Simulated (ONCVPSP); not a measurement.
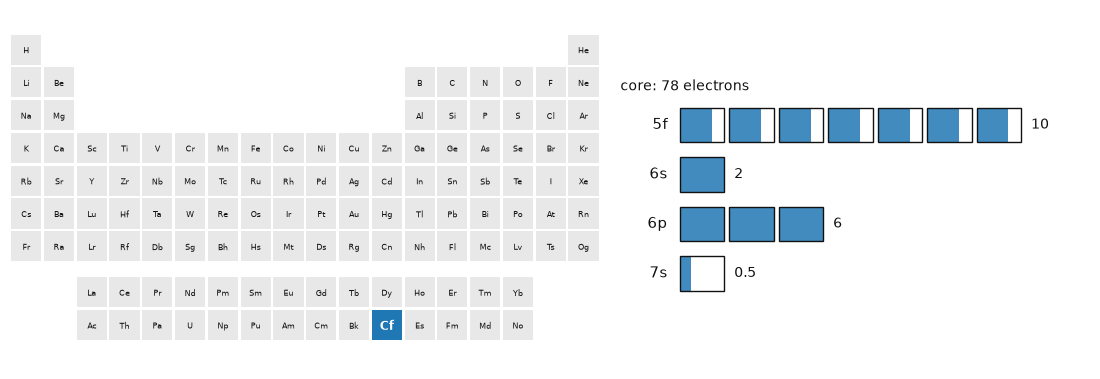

Figure 1. Left, the place of californium in the periodic table; right, the valence shells of the reference configuration: a box for each of the 2l + 1 orbitals, shaded by the share of the shell that is filled, with the electron count at the right. The shells are those of the unaltered input.

# Pseudopotential generation: Cf (part 1 of 2)

- system: californium (Cf, Z = 98), core [Xe] 4f14 5d10, reference valence 5f10 6s2 6p6 7s0.5 (an ion of charge +1.5), valence charge 20. (This line and the method describe the unaltered input from which the odd one was made.)
- method: ONCV potential, PBE, fully relativistic, made with ONCVPSP 4.0.1

**Output (extracts)**
```
ONCVPSP  (Optimized Norm-Conservinng Vanderbilt PSeudopotential)
relativistic version 4.0.1

#   n    l    f        energy (Ha)
    1    0    2.00    -4.9782105D+03
    2    0    2.00    -9.5296228D+02
    2    1    6.00    -7.2644795D+02    -9.2024047D+02
    3    0    2.00    -2.4555130D+02
    3    1    6.00    -1.8537288D+02    -2.3077290D+02
    3    2   10.00    -1.5392576D+02    -1.6276684D+02
    4    0    2.00    -6.5058473D+01
    4    1    6.00    -4.6085855D+01    -5.8295679D+01
    4    2   10.00    -3.3387489D+01    -3.5574882D+01
    4    3   14.00    -1.8940941D+01    -1.9540378D+01
    5    0    2.00    -1.5088726D+01
    5    1    6.00    -9.2458624D+00    -1.2346511D+01
    5    2   10.00    -4.8164753D+00    -5.2763162D+00
    5    3   10.00    -4.9689989D-01    -5.5651178D-01
    6    0    2.00    -2.4383042D+00
    6    1    6.00    -1.1593978D+00    -1.6358979D+00
    7    0    0.50    -4.5275451D-01

Reference configufation results
  iterations    26
  all-electron total energy (Ha)   -3.31087284D+04

Begin loop to  construct optimized pseudo wave functions
and semi-local pseudopoentials for all angular momenta

Calculating optimized projector #   1

 for l=   0

    Fraction of norm inside rc  0.897723
    Optimizing pswf for qcut=   5.00 a_B^-1,  ecut=  12.51 Ha
    Residual kinetic energy error=  3.54D-04 Ha

    Energy error per electron        Cutoff
         Ha          eV             Ha
         0.01000     0.27211        8.42
         0.00100     0.02721       11.25
         0.00010     0.00272       27.17
         0.00001     0.00027       59.83

Calculating optimized projector #   2

 for l=   0

    Fraction of norm inside rc  0.056849
    Optimizing pswf for qcut=   5.00 a_B^-1,  ecut=  12.51 Ha
    Residual kinetic energy error=  2.41D-04 Ha

    Energy error per electron        Cutoff
         Ha          eV             Ha
         0.01000     0.27211        7.03
         0.00100     0.02721       10.73
         0.00010     0.00272       16.02
         0.00001     0.00027       33.64

   Wellstate for l =  1  n =  8 kap= -2
     eigenvalue =   1.7406
     asymptotic potential =   2.2406
     half-point radius =  3.3933

Calculating optimized projector #   1

 for l=   1

    Fraction of norm inside rc  0.488024
    Optimizing pswf for qcut=   4.89 a_B^-1,  ecut=  11.97 Ha
    Residual kinetic energy error=  4.03D-03 Ha

    Energy error per electron        Cutoff
         Ha          eV             Ha
         0.01000     0.27211        9.97
         0.00100     0.02721       34.26
         0.00010     0.00272       94.12
         0.00001     0.00027      109.11

Calculating optimized projector #   2

 for l=   1

    Fraction of norm inside rc  0.064495
    Optimizing pswf for qcut=   4.89 a_B^-1,  ecut=  11.97 Ha
    Residual kinetic energy error=  4.26D-03 Ha

    Energy error per electron        Cutoff
         Ha          eV             Ha
         0.01000     0.27211       10.26
         0.00100     0.02721       18.76
         0.00010     0.00272       51.87
         0.00001     0.00027      118.63

   Wellstate for l =  1  n =  8 kap=  1
     eigenvalue =   1.2641

Calculating optimized projector #   1

 for l=   1

    Fraction of norm inside rc  0.692109
    Optimizing pswf for qcut=   4.89 a_B^-1,  ecut=  11.97 Ha
    Residual kinetic energy error=  4.81D-03 Ha

    Energy error per electron        Cutoff
         Ha          eV             Ha
         0.01000     0.27211        8.02
         0.00100     0.02721       56.43
         0.00010     0.00272       99.24
         0.00001     0.00027      128.23

Calculating optimized projector #   2

 for l=   1

    Fraction of norm inside rc  0.065630
    Optimizing pswf for qcut=   4.89 a_B^-1,  ecut=  11.97 Ha
    Residual kinetic energy error=  5.10D-03 Ha

    Energy error per electron        Cutoff
         Ha          eV             Ha
         0.01000     0.27211        8.16
         0.00100     0.02721       23.36
         0.00010     0.00272       67.34
         0.00001     0.00027      112.64

WARNING wellstate: moderately localized bound state found for n= 6 l=  2
WARNING scattering state with energy  0.05000000
WARNING will be used for the first projector

   Wellstate for l =  2  n =  7 kap= -3
     eigenvalue =   0.0500
     asymptotic potential =   0.5500
     half-point radius =  7.2380

   Wellstate for l =  2  n =  8 kap= -3
     eigenvalue =   1.1500
     asymptotic potential =   1.6500
     half-point radius =  4.9046

   Wellstate for l =  2  n =  9 kap= -3
     eigenvalue =   2.2500
     asymptotic potential =   2.7500
     half-point radius =  4.8553

Calculating optimized projector #   1

 for l=   2

    Fraction of norm inside rc  0.065768
    Optimizing pswf for qcut=   6.20 a_B^-1,  ecut=  19.22 Ha
    Residual kinetic energy error=  4.70D-05 Ha

    Energy error per electron        Cutoff
         Ha          eV             Ha
         0.01000     0.27211        3.81
         0.00100     0.02721        5.46
         0.00010     0.00272       11.38
         0.00001     0.00027       73.17

Calculating optimized projector #   2

 for l=   2

    Fraction of norm inside rc  0.079406
    Optimizing pswf for qcut=   6.20 a_B^-1,  ecut=  19.22 Ha
    Residual kinetic energy error=  2.24D-03 Ha

    Energy error per electron        Cutoff
         Ha          eV             Ha
         0.01000     0.27211        5.19
         0.00100     0.02721       27.84
         0.00010     0.00272       97.47
         0.00001     0.00027      111.01

Calculating optimized projector #   3

 for l=   2

    Fraction of norm inside rc  0.064273
    Optimizing pswf for qcut=   6.20 a_B^-1,  ecut=  19.22 Ha
    Residual kinetic energy error=  4.00D-03 Ha

    Energy error per electron        Cutoff
         Ha          eV             Ha
         0.01000     0.27211        6.07
         0.00100     0.02721       44.10
         0.00010     0.00272      128.21
         0.00001     0.00027      145.47

   Wellstate for l =  2  n =  6 kap=  2
     eigenvalue =   0.0400

   Wellstate for l =  2  n =  8 kap=  2
     eigenvalue =   0.7412

   Wellstate for l =  2  n =  9 kap=  2
     eigenvalue =   2.2325

Calculating optimized projector #   1

 for l=   2

    Fraction of norm inside rc  0.168420
    Optimizing pswf for qcut=   6.20 a_B^-1,  ecut=  19.22 Ha
    Residual kinetic energy error=  5.57D-05 Ha

    Energy error per electron        Cutoff
         Ha          eV             Ha
         0.01000     0.27211        4.56
         0.00100     0.02721        6.40
         0.00010     0.00272       12.84
         0.00001     0.00027       75.44

Calculating optimized projector #   2

 for l=   2

    Fraction of norm inside rc  0.082789
    Optimizing pswf for qcut=   6.20 a_B^-1,  ecut=  19.22 Ha
    Residual kinetic energy error=  2.44D-03 Ha

    Energy error per electron        Cutoff
         Ha          eV             Ha
         0.01000     0.27211        5.57
         0.00100     0.02721       37.91
         0.00010     0.00272       99.76
         0.00001     0.00027      113.26

Calculating optimized projector #   3

 for l=   2

    Fraction of norm inside rc  0.064887
    Optimizing pswf for qcut=   6.20 a_B^-1,  ecut=  19.22 Ha
    Residual kinetic energy error=  2.93D-03 Ha

    Energy error per electron        Cutoff
         Ha          eV             Ha
         0.01000     0.27211        6.47
         0.00100     0.02721       47.93
         0.00010     0.00272      129.62
         0.00001     0.00027      151.03

Calculating optimized projector #   1

 for l=   3

    Fraction of norm inside rc  0.817020
    Optimizing pswf for qcut=  12.19 a_B^-1,  ecut=  74.36 Ha
    Residual kinetic energy error=  8.15D-08 Ha

    Energy error per electron        Cutoff
         Ha          eV             Ha
         0.01000     0.27211       45.07
         0.00100     0.02721       53.55
         0.00010     0.00272       60.39
         0.00001     0.00027       65.73

Calculating optimized projector #   1

 for l=   3

    Fraction of norm inside rc  0.839490
    Optimizing pswf for qcut=  12.19 a_B^-1,  ecut=  74.36 Ha
    Residual kinetic energy error=  9.67D-08 Ha

    Energy error per electron        Cutoff
         Ha          eV             Ha
         0.01000     0.27211       45.66
         0.00100     0.02721       54.10
         0.00010     0.00272       60.88
         0.00001     0.00027       66.14

Construct Vanderbilt / Kleinmman-Bylander projectors

B matrix Hermiticity error, ll=  0  kap= -1
   1   2    2.6157D-04

  Orthonormal projector coefficients  1.7762E+01  2.1862E+00

B matrix Hermiticity error, ll=  1  kap= -2
   1   2   -3.3557D-04

  Orthonormal projector coefficients  1.5302E+01  1.9310E+00

B matrix Hermiticity error, ll=  1  kap=  1
   1   2   -4.7947D-04

  Orthonormal projector coefficients  1.6824E+01  3.5591E+00

B matrix Hermiticity error, ll=  2  kap= -3
   1   2    4.4290D-05
   1   3   -8.8328D-05
   2   3    5.3501D-05

  Orthonormal projector coefficients -5.9295E+01  1.2103E+01  3.0338E+00

B matrix Hermiticity error, ll=  2  kap=  2
   1   2   -9.2641D-05
   1   3    1.5965D-04
   2   3    5.5235D-05

  Orthonormal projector coefficients -6.1893E+01  1.1198E+01  2.7066E+00

 Orthonormal scalar projector coefficients, l =  1
  1.5541E+01  2.5906E+00  1.4240E-01  8.9140E-03

 Orthonormal spin-orbit projector coefficients, l =  1
 -3.9009E+00  1.5698E+00  3.3151E-01 -1.0070E-01

 Orthonormal scalar projector coefficients, l =  2
 -6.0272E+01  1.1706E+01  2.8792E+00 -1.8370E-02  1.4414E-02  9.4693E-04

 Orthonormal spin-orbit projector coefficients, l =  2
  2.3576E+00 -1.0661E+00  3.4314E-01 -1.8621E-01  9.3621E-02 -1.0038E-02

 Orthonormal scalar projector coefficients, l =  3

 Orthonormal spin-orbit projector coefficients, l =  3

Pseudoatom total energy -125.098517

Diagnostic tests using Vanderbilt-Kleinman-Bylander pseudopotentials
  relativistic with J = L +/- 1/2 projectors

   l  kap   rcore       rmatch      e in        delta e    norm test   slope test

   0  -1   1.8510693   1.9072717  -2.4383042   0.0000574   1.0002262   1.0002503
   0  -1   1.8510693   1.9072717  -0.4527545   0.0000030   1.0000358   1.0000430

   1  -2   1.6521940   1.7023582  -1.1593978  -0.0000158   1.0000345   1.0000636
   1   1   1.6521940   1.7023582  -1.6358979  -0.0000041   1.0001158   1.0001189
   1  -2   1.6521940   1.7023582   1.7406022   0.0000171   1.0003033   1.0003033
   1   1   1.6521940   1.7023582   1.6278625   0.0000214   1.0007875   1.0007875

   2  -3   1.7023582   1.7540455   0.0500000   0.0000199   1.0002273   1.0002273
   2   2   1.7023582   1.7540455  -0.3588335   0.0000226   1.0002010   1.0002010
   2  -3   1.7023582   1.7540455   1.1500000   0.0000279   1.0002958   1.0002958
   2   2   1.7023582   1.7540455   1.1325493   0.0000272   1.0002992   1.0002992
   2  -3   1.7023582   1.7540455   2.2500000   0.0000217   1.0003746   1.0003746
   2   2   1.7023582   1.7540455   2.2330687   0.0000163   1.0003814   1.0003814

   3  -4   1.6521940   1.7023582  -0.4968999  -0.0249610   1.0143302   0.9856052
   3   3   1.6521940   1.7023582  -0.5565118   0.0346509   0.9803424   1.0175660

Diagnostic tests using Vanderbilt-Kleinman-Bylander pseudopotentials
  relativistic with scalar and spin-orbit non-local projectors

   l  kap   rcore       rmatch      e in        delta e    norm test   slope test

   0  -1   1.8510693   1.9072717  -2.4383042   0.0000574   1.0002262   1.0002503
   0  -1   1.8510693   1.9072717  -0.4527545   0.0000030   1.0000358   1.0000430

   1  -2   1.6521940   1.7023582  -1.1593978  -0.0001161   1.0000350   0.9997281
   1   1   1.6521940   1.7023582  -1.6358979  -0.0001319   1.0001220   0.9999985
   1  -2   1.6521940   1.7023582   1.7406022  -0.0001260   1.0003036   1.0003036
   1   1   1.6521940   1.7023582   1.6278625  -0.0000159   1.0007557   1.0007557

   2  -3   1.7023582   1.7540455   0.0500000   0.0032382   1.0003020   1.0003020
   2   2   1.7023582   1.7540455  -0.3588335   0.0032200   1.0002548   1.0002548
   2  -3   1.7023582   1.7540455   1.1500000   0.0029812   1.0004733   1.0004733
   2   2   1.7023582   1.7540455   1.1325493   0.0028454   1.0005228   1.0005228
   2  -3   1.7023582   1.7540455   2.2500000   0.0024123   1.0007168   1.0007168
   2   2   1.7023582   1.7540455   2.2330687   0.0021291   1.0008047   1.0008047

   3  -4   1.6521940   1.7023582  -0.4968999  -0.0249610   1.0143302   0.9856052
   3   3   1.6521940   1.7023582  -0.5565118   0.0346509   0.9803424   1.0175660

Ghost test for J = L + 1/2

 Testing for bound ghosts
   n   l    E NL Schr. Eq   E Basis Diag.   E Cutoff

       0                       -6.460019     37.41  WARNING - GHOST(-)
   1   0       -2.438247       -2.438143     37.41
   2   0       -0.452752       -0.409898     37.41

   2   1       -1.159414       -1.158529    144.78

       2                       -4.293882    152.14  WARNING - GHOST(-)
   3   2       -0.346942       -0.309974    152.14

 Testing for highly-localized positive-energy ghosts
       l    <radius>/rc     E Basis Diag.   E Cutoff

       1        0.363729       -0.061559    144.78  WARNING - GHOST(+)

       2        0.397393       10.775383    152.14  WARNING - GHOST(+)

       2        0.400916       35.610822    152.14  WARNING - GHOST(+)

       2        0.484384       61.410560    152.14  WARNING - GHOST(+)

Ghost test for J = L - 1/2

 Testing for bound ghosts
   n   l    E NL Schr. Eq   E Basis Diag.   E Cutoff

       0                       -6.460019     37.41  WARNING - GHOST(-)
   1   0       -2.438247       -2.438143     37.41
   2   0       -0.452752       -0.409898     37.41

   2   1       -1.635902       -1.635806    144.78

       2                       -4.453134    152.14  WARNING - GHOST(-)
   3   2       -0.371633       -0.342176    152.14
```

(Continued in part 2.) Outcome of the run: generated, with a ghost state; the input is odd on purpose.

Run time: the ONCVPSP run behind this took 9.6 s on one thread (processor not recorded). Launch command: `oncvpspr.x < Cf.dat > Cf.out`.
